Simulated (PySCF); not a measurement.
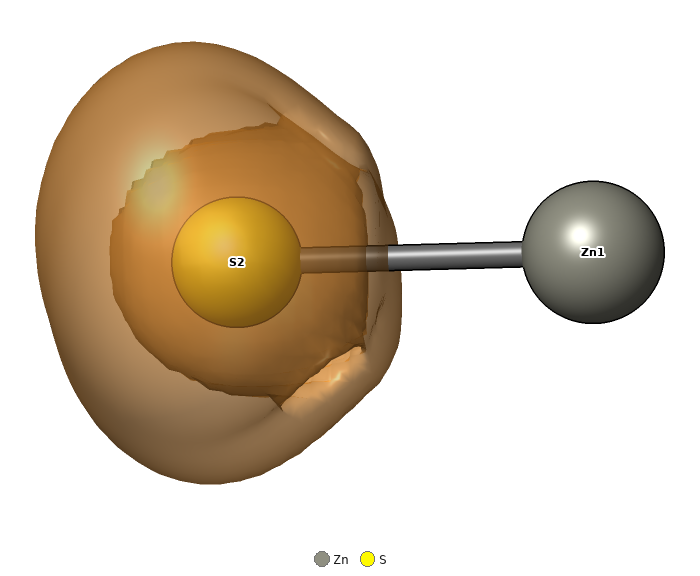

Figure 1: ZnS (charge +1, doublet). Isosurface of the electron localisation function at 0.75 (orange), seen from one side. Core shells and regions of very low density are left out.

Method: PBE0/6-31G(d,p), non-relativistic, at a bond length of 2.138 Å (PySCF 2.14.0).

Identify the bonds, lone pairs and shells in this picture.

Answer. At this value the surface marks out one region wrapped around S (its valence shell).

Values along some short contacts:
Zn–S (2.14 Å): the ELF peaks at about 0.75 in the valence shell of S, 0.9 Å from its nucleus, and is about 0.50 at the midpoint.
